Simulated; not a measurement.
# C2H5I: harmonic frequencies at the relaxed geometry

At which frequencies does C2H5I vibrate? Aim: harmonic frequencies at the relaxed geometry, for C2H5I, run from a script. SMILES: CCI.

All numbers are computed with an electronic-structure code, driven from Python. Level of theory: PBE/def2-SVP.

### 1 Starting point

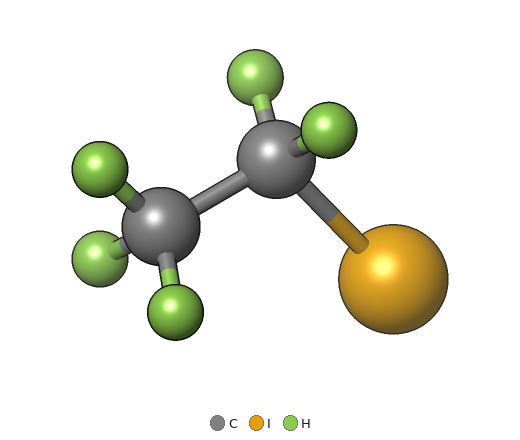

The starting structure, viewed from a chosen angle; carbon grey, iodine amber, hydrogen green.

The script holds or builds the structure itself.

### 2 The code

c2h5i_freq.py reads:

```python
import itertools

import dft as az
from ase.data import atomic_numbers, covalent_radii
import numpy as np

GEOMETRY = """
C    -0.44670    0.52360   -0.27960
C     0.27210   -0.65380    0.18300
I     2.08270   -0.07700    1.08190
H    -1.36260    0.27090   -0.76090
H     0.07710    1.13140   -1.05040
H    -0.73620    1.25480    0.53910
H     0.50050   -1.31090   -0.66190
H    -0.29480   -1.19610    0.89290
"""


def main() -> None:
    mol = az.Crystal.molecule()
    for line in GEOMETRY.strip().splitlines():
        symbol, *xyz = line.split()
        mol = mol.atom(symbol, [float(v) for v in xyz])

    setup = (
        mol.calculation()
        .basis(gaussian="def2-SVP")
        .functional("pbe")
    )
    symbols = [site.symbol for site in mol.cartesian_sites]
    start = np.array([site.position_ang for site in mol.cartesian_sites], dtype=float)
    rep = setup.relax(force_tolerance=0.003).run().report
    end = np.array(rep["positions_ang"])

    radius = [covalent_radii[atomic_numbers[s]] for s in symbols]
    span = lambda where, i, j: np.linalg.norm(where[i] - where[j])
    bonded = [(i, j) for i, j in itertools.combinations(range(len(symbols)), 2) if min(span(start, i, j), span(end, i, j)) < 1.2 * (radius[i] + radius[j])]
    print("pair        before    after (A)")
    for i, j in bonded:
        print(f"{symbols[i]}{i}-{symbols[j]}{j}".ljust(10), f"{span(start, i, j):8.4f} {span(end, i, j):8.4f}")
    for first, second in list(itertools.combinations(bonded, 2)):
        shared = set(first) & set(second)
        if shared and symbols[(j := shared.pop())] != "H":
            i, k = sorted((set(first) | set(second)) - {j})
            u, v = end[i] - end[j], end[k] - end[j]
            angle = np.degrees(np.arccos(np.clip(u @ v / np.linalg.norm(u) / np.linalg.norm(v), -1, 1)))
            print(f"final angle {symbols[i]}{i}-{symbols[j]}{j}-{symbols[k]}{k}: {angle:.2f} deg")

    minimum = az.Crystal.molecule()
    for symbol, place in zip(symbols, end):
        minimum = minimum.atom(symbol, place.tolist())
    vibrating = minimum.calculation()
    vibrating = vibrating.basis(gaussian="def2-SVP")
    vibrating = vibrating.functional("pbe")
    vibrating = vibrating.phonons(temperatures=(298.15, 498.15, 100))
    vib = vibrating.run().report["vibrations"]
    sums = vib["harmonic_sums"]
    modes = [m["omega_inv_cm"] for m in sums["modes_at_gamma"] if m["rigid_motion"] == "no"]
    print("frequencies (1/cm):", " ".join(f"{w:.0f}" for w in modes))
    print("imaginary modes:", sum(w < 0 for w in modes), " zero-point energy:", round(sums["zero_point_energy_ev"], 4), "eV")
    print("T (K)   F_vib (eV)   S_vib (meV/K)   C_vib (meV/K)")
    for row in zip(sums["temperatures_k"], sums["vibrational_free_energy_ev"], vib["entropy_ev_per_k"], vib["heat_capacity_ev_per_k"]):
        print(f"{row[0]:6.1f} {row[1]:11.4f} {1000 * row[2]:13.4f} {1000 * row[3]:15.4f}")


if __name__ == "__main__":
    main()
```

### 3 What the engine is handed

The package turns the script's settings into the engine's input (first run):

```yaml
crystal:
  periodic: [false, false, false]
  atoms:
    - { symbol: C, position_ang: [-0.4467, 0.5236, -0.2796] }
    - { symbol: C, position_ang: [0.2721, -0.6538, 0.183] }
    - { symbol: I, position_ang: [2.0827, -0.077, 1.0819] }
    - { symbol: H, position_ang: [-1.3626, 0.2709, -0.7609] }
    - { symbol: H, position_ang: [0.0771, 1.1314, -1.0504] }
    - { symbol: H, position_ang: [-0.7362, 1.2548, 0.5391] }
    - { symbol: H, position_ang: [0.5005, -1.3109, -0.6619] }
    - { symbol: H, position_ang: [-0.2948, -1.1961, 0.8929] }
basis:
  gaussian:
    orbitals: def2-SVP
hamiltonian:
  xc: pbe
relax:
  f_tol: 0.003
```

### 4 Launch

Started as:

```console
> python c2h5i_freq.py
```

Standard output:

```text
pair        before    after (A)
C0-C1        1.4550   1.5154
C0-H3        1.0651   1.1122
C0-H4        1.1126   1.1078
C0-H5        1.1352   1.1078
C1-I2        2.1021   2.1937
C1-H6        1.0944   1.1056
C1-H7        1.0580   1.1056
final angle C1-C0-H3: 109.15 deg
final angle C1-C0-H4: 111.90 deg
final angle C1-C0-H5: 111.90 deg
final angle C0-C1-I2: 112.78 deg
final angle C0-C1-H6: 112.99 deg
final angle C0-C1-H7: 112.99 deg
final angle H3-C0-H4: 107.80 deg
final angle H3-C0-H5: 107.80 deg
final angle H4-C0-H5: 108.13 deg
final angle I2-C1-H6: 104.17 deg
final angle I2-C1-H7: 104.15 deg
final angle H6-C1-H7: 109.03 deg
frequencies (1/cm): 249 256 486 722 940 946 1050 1174 1200 1339 1403 1407 1422 2966 3034 3054 3078 3111
imaginary modes: 0  zero-point energy: 1.7257 eV
T (K)   F_vib (eV)   S_vib (meV/K)   C_vib (meV/K)
 298.1      1.7032        0.2116          0.3324
 398.1      1.6763        0.3284          0.4818
 498.1      1.6373        0.4513          0.6161
```

Run time: 76 s. Hardware: 1 thread of Arm Neoverse V1, shared host; peak memory 0.19 GiB.

### 5 Inputs of later runs

The engine's inputs for the other runs:

Run 2, against run 1:

```diff
@@ -4,8 +4,8 @@
-    - { symbol: C, position_ang: [-0.4467, 0.5236, -0.2796] }
-    - { symbol: C, position_ang: [0.2721, -0.6538, 0.183] }
-    - { symbol: I, position_ang: [2.0827, -0.077, 1.0819] }
-    - { symbol: H, position_ang: [-1.3626, 0.2709, -0.7609] }
-    - { symbol: H, position_ang: [0.0771, 1.1314, -1.0504] }
-    - { symbol: H, position_ang: [-0.7362, 1.2548, 0.5391] }
-    - { symbol: H, position_ang: [0.5005, -1.3109, -0.6619] }
-    - { symbol: H, position_ang: [-0.2948, -1.1961, 0.8929] }
+    - { symbol: C, position_ang: [-0.4940947038270537, 0.5813160723132935, -0.3099587130772503] }
+    - { symbol: C, position_ang: [0.26395105828615384, -0.6411753811680666, 0.16686864675487978] }
+    - { symbol: I, position_ang: [2.170349107274693, -0.1372327060572727, 1.1281635678002933] }
+    - { symbol: H, position_ang: [-1.445836260516016, 0.2577380958813525, -0.7857716878221427] }
+    - { symbol: H, position_ang: [0.08130829764397711, 1.1573365577703905, -1.0611366541873504] }
+    - { symbol: H, position_ang: [-0.7478808660842783, 1.2622765886302587, 0.5261433616562903] }
+    - { symbol: H, position_ang: [0.5477646367197618, -1.3217257027175617, -0.6568942986654954] }
+    - { symbol: H, position_ang: [-0.2834612694972384, -1.2156335246523944, 0.9366857775407754] }
@@ -17,2 +17,5 @@
-relax:
-  f_tol: 0.003
+phonons:
+  temperatures:
+    t_min: 298.15
+    t_max: 498.15
+    t_step: 100.0
```

### 6 The runs side by side

One row for each of the 2 runs:

```csv
run,kind of run,energy from run 2 (eV),SCF cycles in all,CPU time (s)
1,relaxation,0.0000,66,12
2,phonons,0.0000,307,64
```

### 7 Path of the relaxation of run 1

Step by step:

```csv
step,E - E(step 1) (eV),largest force component (eV/Å)
1,0.0000,2.9412
2,-0.2302,1.2971
3,-0.2638,0.3761
4,-0.2661,0.1015
5,-0.2666,0.0029
```

Step 1 is the start.

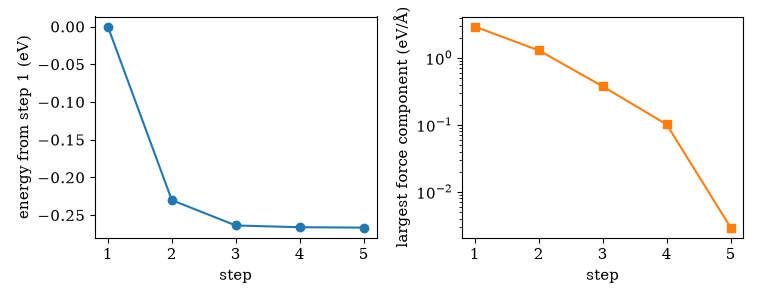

Energy and largest force along the relaxation.

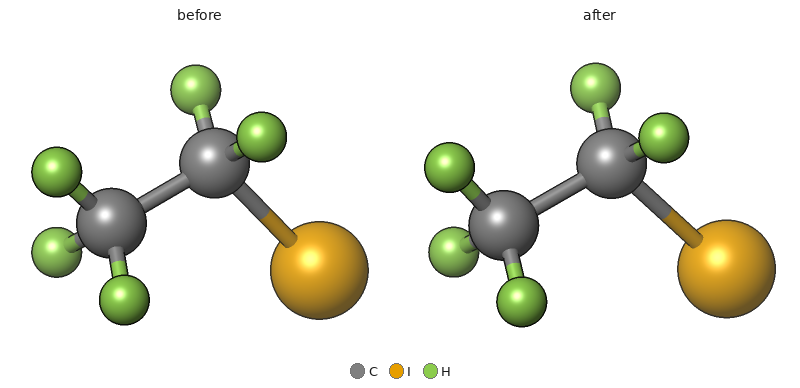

The structure before (left) and after (right) the relaxation, drawn at the same scale.

Before: Bond lengths: C1–C2 1.455 Å, C2–I3 2.102 Å, C1–H4 1.065 Å, C1–H5 1.113 Å, C1–H6 1.135 Å, C2–H7 1.094 Å, C2–H8 1.058 Å. Angles: C1–C2–I3 109.8°, C1–C2–H7 110.1°, C1–C2–H8 111.3°, I3–C2–H7 108.4°, I3–C2–H8 108.4°, H7–C2–H8 108.8°, C2–C1–H4 112.1°, C2–C1–H5 115.5°, C2–C1–H6 114.7°, H4–C1–H5 102.8°, H4–C1–H6 105.0°, H5–C1–H6 105.5°.

After: Bond lengths: C1–C2 1.515 Å, C2–I3 2.194 Å, C1–H4 1.112 Å, C1–H5 1.108 Å, C1–H6 1.108 Å, C2–H7 1.106 Å, C2–H8 1.106 Å. Angles: C1–C2–I3 112.8°, C1–C2–H7 113.0°, C1–C2–H8 113.0°, I3–C2–H7 104.2°, I3–C2–H8 104.2°, H7–C2–H8 109.0°, C2–C1–H4 109.1°, C2–C1–H5 111.9°, C2–C1–H6 111.9°, H4–C1–H5 107.8°, H4–C1–H6 107.8°, H5–C1–H6 108.1°.

### 8 Harmonic frequencies

Frequencies (cm⁻¹; negative: imaginary): 249, 256, 486, 722, 940, 946, 1050, 1174, 1200, 1339, 1403, 1407, 1422, 2966, 3034, 3054, 3078, 3111.

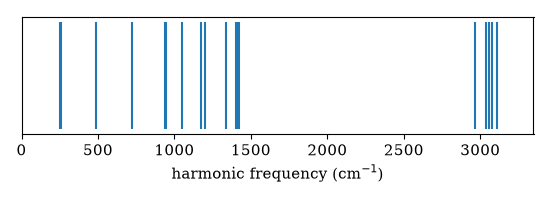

The harmonic frequencies as lines of equal height (no intensities).

### 9 Outcome

| quantity | value |
| --- | --- |
| runs compared | 2 |
| moves of the relaxation of run 1 | 4 |
| energy gained in run 1 | 0.267 eV |
| last largest force component of run 1 | 0.0029 eV/Å |
| highest frequency | 3111 cm⁻¹ |
| imaginary modes | 0 |
| zero-point energy | 1.726 eV |

What this shows: In CPU time, run 2 (phonons) cost about 5.1 times as much as run 1 (relaxation). Run 1: The relaxation took 4 moves; the largest shift is 0.116 Å, of atom 3 (I). All frequencies are real, so the geometry is a minimum. The values are harmonic; measured fundamentals also hold anharmonic shifts, mostly downward for stretches. Reading the output:
- The frequencies are harmonic and unscaled, in a modest basis.
- def2 sets replace the cores of elements past krypton by effective core potentials.
- The result belongs to the one conformer reached from this start, and soft torsions count as harmonic oscillators.
